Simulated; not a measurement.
SiNH₇O: several calculations on one system

### Relaxation

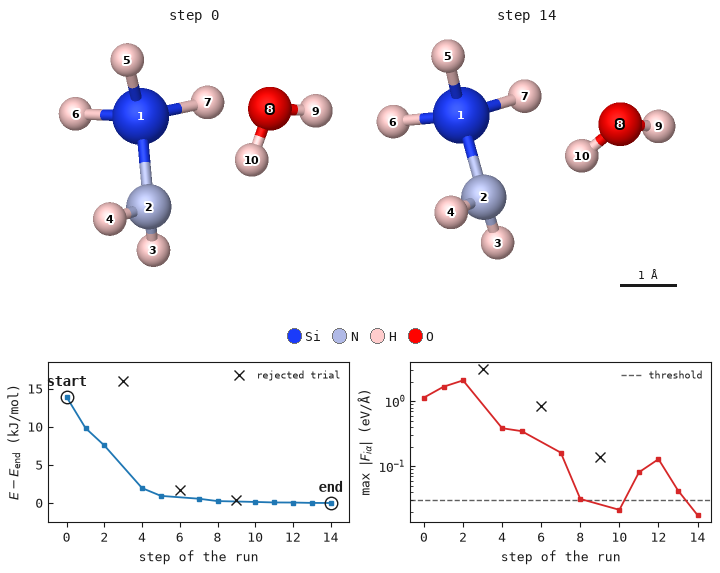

First and last geometry of a relaxation of SiNH7O, with the history of the run. The picture is a ball-and-stick view, seen at a tilt.

The run was meant to prepare an end point of a later path (reaction) calculation, from a guessed geometry; whether the relaxed structure still is that end point isn't judged here.

Computed with RHF/def2-SVP.

The input:
```yaml
crystal:
  periodic: [false, false, false]
  atoms:
    - { symbol: Si, position_ang: [-0.095073, 0.228048, 0.172299] }
    - { symbol: "N", position_ang: [-0.05126, 0.108427, 1.958009] }
    - { symbol: H, position_ang: [-0.94261, 0.123012, 2.420856] }
    - { symbol: H, position_ang: [0.562409, 0.755608, 2.420259] }
    - { symbol: H, position_ang: [1.278697, 0.320302, -0.344978] }
    - { symbol: H, position_ang: [-0.808647, 1.464222, -0.259262] }
    - { symbol: H, position_ang: [-0.872531, -0.903947, -0.365868] }
    - { symbol: O, position_ang: [1.31037, -2.227918, 0.771787] }
    - { symbol: H, position_ang: [0.7845, -3.001847, 0.634826] }
    - { symbol: H, position_ang: [1.006845, -1.855209, 1.61507] }
basis:
  gaussian: { orbitals: def2-SVP }
hamiltonian:
  xc: hf
relax:
  f_tol: 0.03
  max_steps: 50
```

Command:
```bash
dft run input.yaml --threads 1 --pin off --max-ram 2048MiB --backend cpu --events-out ev --progress --plain --runs-dir out
```

Did the run converge, and what did it change?

Answer. It converged. Over 11 accepted moves (14 points after the start) the energy falls by 13.9 kJ/mol. The largest force component goes from 1.1 to 0.018 eV/Å. The line search rejected the trial steps at points 3, 6, 9 of the run, counted from 0. The forces were under the threshold at step 10 (counted from 0), but the run went on from there. The largest move after the best rigid fit is that of O8, 0.56 Å. Largest moves by element: O 0.56 Å, H 0.39 Å, Si 0.25 Å, N 0.18 Å. Among the contacts that change: Si1–N2 1.790 → 1.743 Å, O8–H10 0.971 → 0.950 Å, Si1–H5 1.471 → 1.476 Å, Si1–H6 1.491 → 1.486 Å. Among the angles between lasting bonds that change: H5–Si1–H7 114.3° → 111.2°, N2–Si1–H6 110.8° → 114.0°, Si1–N2–H3 115.9° → 118.4°. The run took 16 s on 1 thread of Arm Neoverse V2 (shared host), peak memory 0.13 GiB.

Limits of the set-up: the start holds two separate molecules, 2.3 Å apart at their closest, whose relative position is a soft coordinate and is computed without a dispersion correction; Hartree-Fock leaves out electron correlation.

### Relaxation

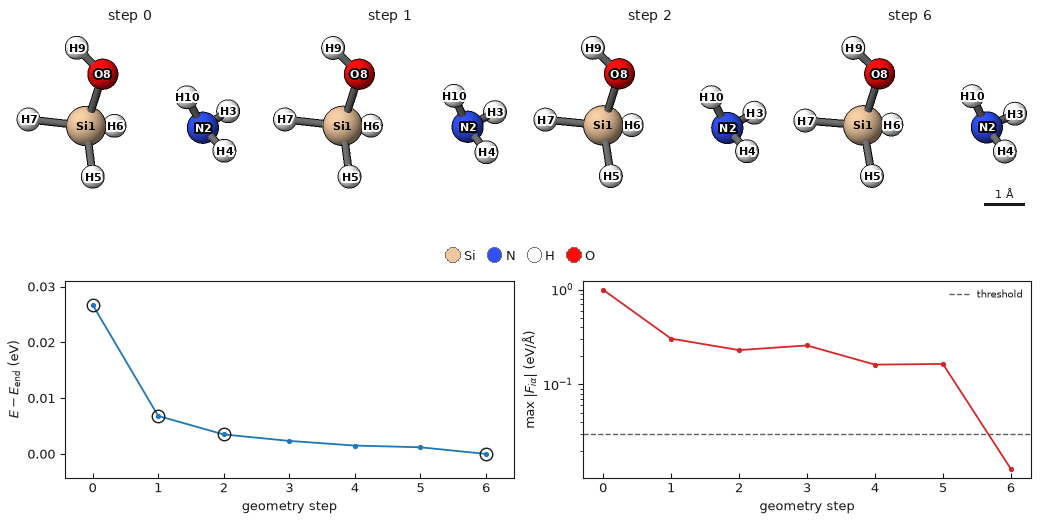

Frames of a relaxation of SiNH7O, marked on the history of the run. The picture is a ball-and-stick view, seen at a tilt.

The run was meant to prepare an end point of a later path (reaction) calculation, from a guessed geometry; whether the relaxed structure still is that end point isn't judged here.

Level of theory: RHF/def2-SVP. (no spin polarisation; force threshold 0.03 eV/Å; at most 50 steps)

Q: What happens along the run?

A: The largest move after the best rigid fit is that of H3, 0.19 Å. By element the largest moves are H 0.19 Å, N 0.10 Å, O 0.08 Å, Si 0.08 Å. Near-neighbour distances that change, for instance: N2–H10 1.028 → 1.006 Å, Si1–O8 1.674 → 1.664 Å. Over 6 geometry steps the energy falls by 0.027 eV. The largest force component goes from 1 to 0.013 eV/Å. From step 0 to 1: H10 moves most (0.19 Å), energy −0.020 eV. From step 1 to 2: H10 moves most (0.09 Å), energy −0.003 eV. From step 2 to 6: H4 moves most (0.06 Å), energy −0.003 eV.

```csv
step,"E − E(0), eV","largest force component, eV/Å"
0,0.0000,0.9961
1,-0.0200,0.3040
2,-0.0233,0.2299
3,-0.0244,0.2574
4,-0.0253,0.1616
5,-0.0256,0.1643
6,-0.0268,0.0129
```

Limits of the set-up: the start holds two separate molecules, 2.2 Å apart at their closest, whose relative position is a soft coordinate and is computed without a dispersion correction; Hartree-Fock leaves out electron correlation.

### Path

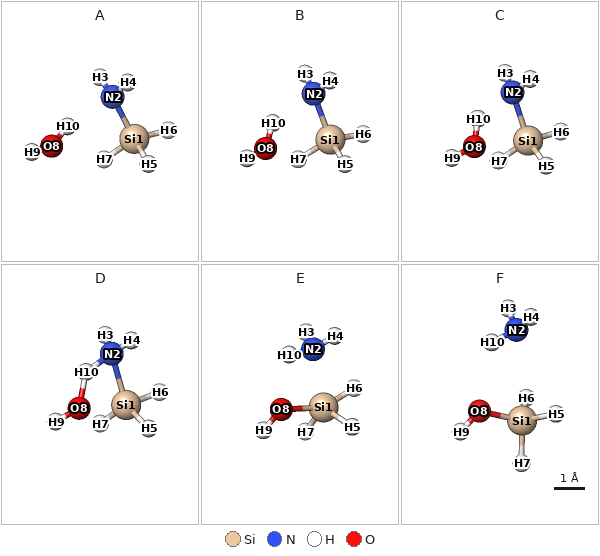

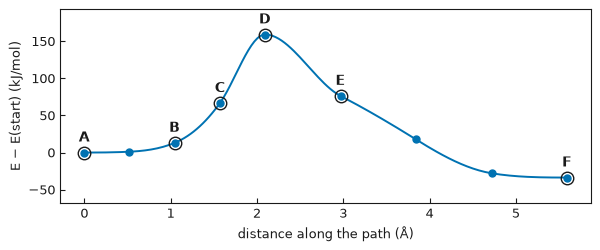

A search for the minimum-energy path of SiNH7O by the nudged elastic band. Images are numbered from 0 (start) to 8 (end). Frames A to F are images 0, 2, 3, 4, 5, 8. Style: ball-and-stick. Shown at a tilt.

Level of theory: RHF/def2-SVP. Set-up: 7 movable images; climbing image; force threshold 0.05 eV/Å; iteration limit 60; starting path through a guess of the saddle point.

### Describe the mechanism and the energy profile.

The energy climbs by 159.1 kJ/mol to image 4 and then falls by 192.8 kJ/mol, so the end point sits at −33.7 kJ/mol. Breaking: O8–H10 (0.95 → 1.27 at the top → 2.41 Å), Si1–N2 (1.74 → 1.89 at the top → 3.20 Å). Forming: N2–H10 (2.18 → 1.20 at the top → 1.01 Å), Si1–O8 (3.63 → 2.05 at the top → 1.66 Å). The band converged in 15 iterations, with a climbing image at the top. At the top, the vibrational analysis gives one imaginary mode (1516i cm⁻¹), as a transition state must have.

Limits of the set-up: Hartree-Fock leaves out electron correlation.

Cost: 91 s on 1 thread of Arm Neoverse V2, with other jobs on the host, peak memory 0.14 GiB.
